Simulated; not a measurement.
FH3O3Si···CH4

Input file:

```
crystal:
  periodic: [false, false, false]
  atoms:
    - { symbol: Si, position_ang: [-0.791461, 0.424597, -0.738151] }
    - { symbol: C, position_ang: [1.282207, -0.754951, 1.362541] }
    - { symbol: O, position_ang: [-1.856844, 1.077556, -1.797115] }
    - { symbol: O, position_ang: [-0.454131, -1.068418, -1.315845] }
    - { symbol: O, position_ang: [0.547343, 1.340645, -0.542737] }
    - { symbol: H, position_ang: [0.385658, -0.213466, 1.670385] }
    - { symbol: F, position_ang: [-1.516133, 0.339552, 0.744245] }
    - { symbol: H, position_ang: [1.068534, -1.292901, 0.413642] }
    - { symbol: H, position_ang: [2.153029, -0.074165, 1.208483] }
    - { symbol: H, position_ang: [1.551563, -1.486669, 2.156861] }
    - { symbol: H, position_ang: [-2.231787, 1.951255, -1.572199] }
    - { symbol: H, position_ang: [-1.137596, -1.413649, -1.919226] }
    - { symbol: H, position_ang: [0.999718, 1.170714, 0.329116] }
basis:
  gaussian: { orbitals: def2-SVP }
hamiltonian:
  xc: lda
relax:
  f_tol: 0.03
  max_steps: 50
output:
  orbitals: {}
```

Run with:

```sh
dft run input.yaml --threads 4 --pin off --max-ram 5120MiB --backend cpu --events-out ev --progress --plain --runs-dir out
```

The fields are those of the run's last geometry, not of the input's.

The calculation used an electronic-structure code, RKS LDA/def2-SVP.

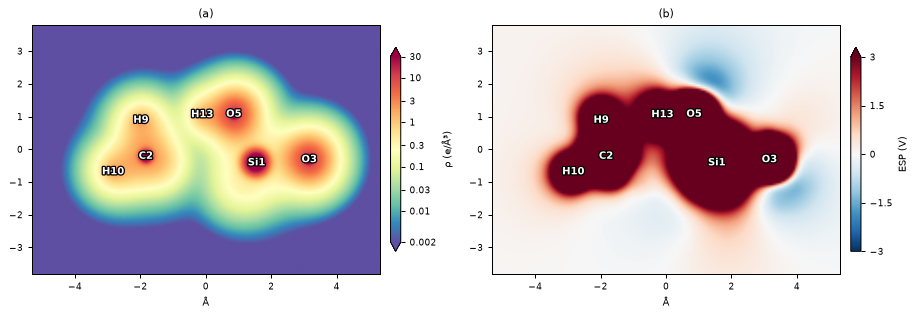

Figure 1. (a) total electron density; (b) electrostatic potential on the plane of atoms H9, C2 and H10.

Describe what can be read from this map.

Answer. The section cuts through Si, C, O and H sites.
C2···H13 (2.15 Å): the density falls to about 0.13 e/Å³ on the way.
Si–O (1.63 Å): ρ is about 1.2 e/Å³ halfway.
O–H (0.98 Å): ρ at the midpoint is about 3.5 e/Å³.
C–H (1.11 Å): the density is about 1.8 e/Å³ at the midpoint.
Outside the dense part of the complex the potential is most negative (−1.8 V) near O5.

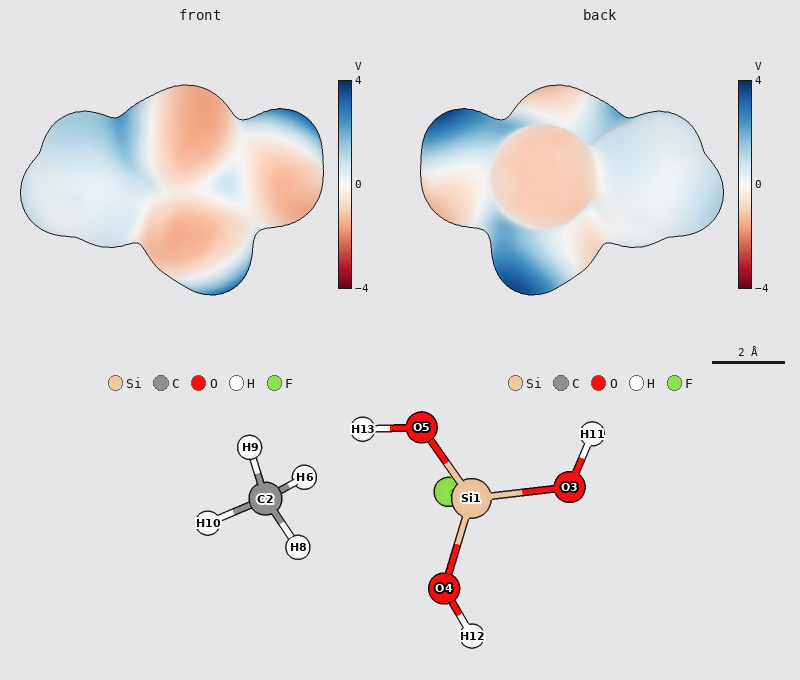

Figure 2. The electrostatic potential painted on the density surface at 0.004 e/bohr³, seen from the front and from behind; red is negative and blue positive. The bare structure is drawn below in the same view.

Which sites attract a positive test charge, and which a negative one?

Answer. A positive charge is drawn to the negative regions and a negative charge to the positive ones. The most negative region (about −1.6 V) lies over O5, the most positive (about +3.5 V) over H11 and H12. O5 is a likely acceptor of a hydrogen bond.

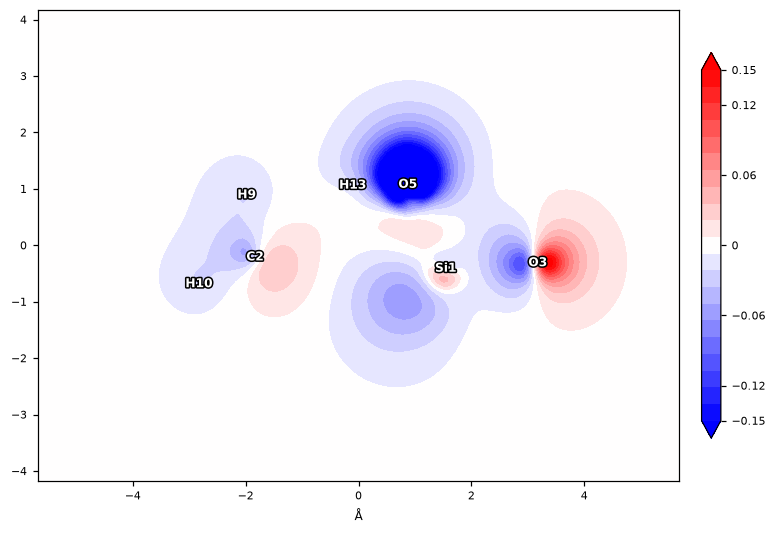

Figure 3. The HOMO on the plane of atoms H9, C2 and H10 (values in Å⁻³ᐟ²; the overall sign is arbitrary).

Describe this orbital and give its energy.

Answer. By Hirshfeld shares it lies mainly on O5 (about 55 %), O4 (about 25 %) and F7 (about 5 %). Its energy is −7.54 eV.

The LDA/def2-SVP relaxation behind this (13 atoms in its input) took 21 s (wall time) on 4 threads of Arm Neoverse N1, with a peak memory of 0.17 GiB. The host was shared with other jobs. The program was a development build.
